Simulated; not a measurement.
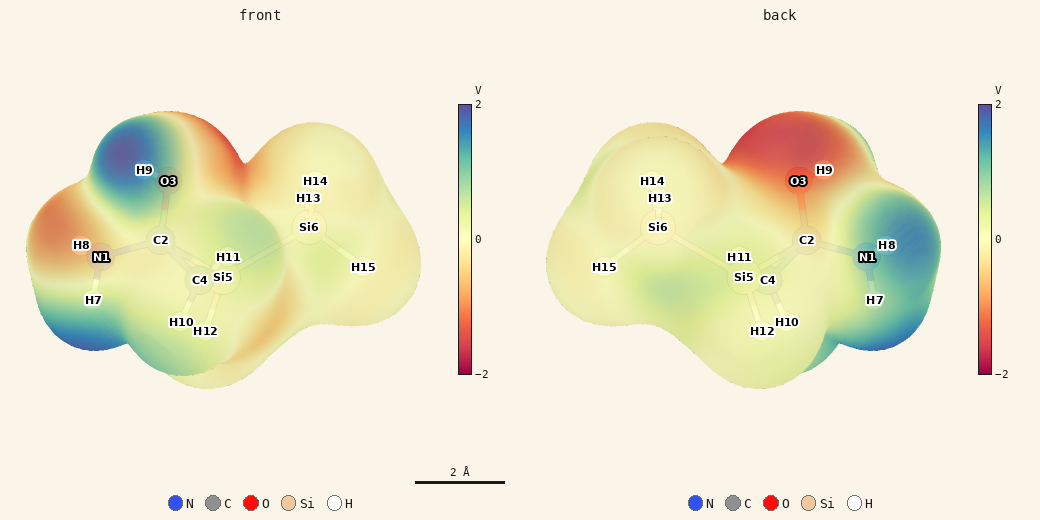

Figure 1: C2H9NOSi2. The electrostatic potential painted on the density surface at 0.002 e/bohr³, seen from the front and from behind; red is negative and blue positive.

Theory: RKS LDA/def2-SVP.

```xyz
15

N     0.9288   -1.5363   -1.5488
C     0.3874   -0.8439   -0.4465
O    -0.4739   -1.6187    0.3057
C     1.3489    0.0326    0.3174
Si   -0.0793    1.0188   -0.4407
Si   -1.6407    1.8470    1.0368
H     1.7983   -1.1330   -1.9121
H     0.2557   -1.6852   -2.3109
H     0.0271   -2.4431    0.5047
H     2.3719    0.1714   -0.0853
H     1.3202   -0.1164    1.4129
H     0.3263    1.7830   -1.6700
H    -3.0156    1.9012    0.4213
H    -1.6648    0.8962    2.2045
H    -1.3052    3.2295    1.5412
```

Which sites attract a positive test charge, and which a negative one?

A positive charge is drawn to the negative regions and a negative charge to the positive ones. The most negative region (about −1.5 V) lies over O3, the most positive (about +1.8 V) over H7 and H9. O3 is a likely acceptor of a hydrogen bond.

Run time: the LDA/def2-SVP relaxation behind this (15 atoms in its input) took 57 s (wall time) on 2 threads of Arm Neoverse N1. The command was `dft run input.yaml --threads 2 --pin off --max-ram 3072MiB --backend cpu --events-out ev --progress --plain --runs-dir out`. The host was shared, so the time is rough. The program was a development build.
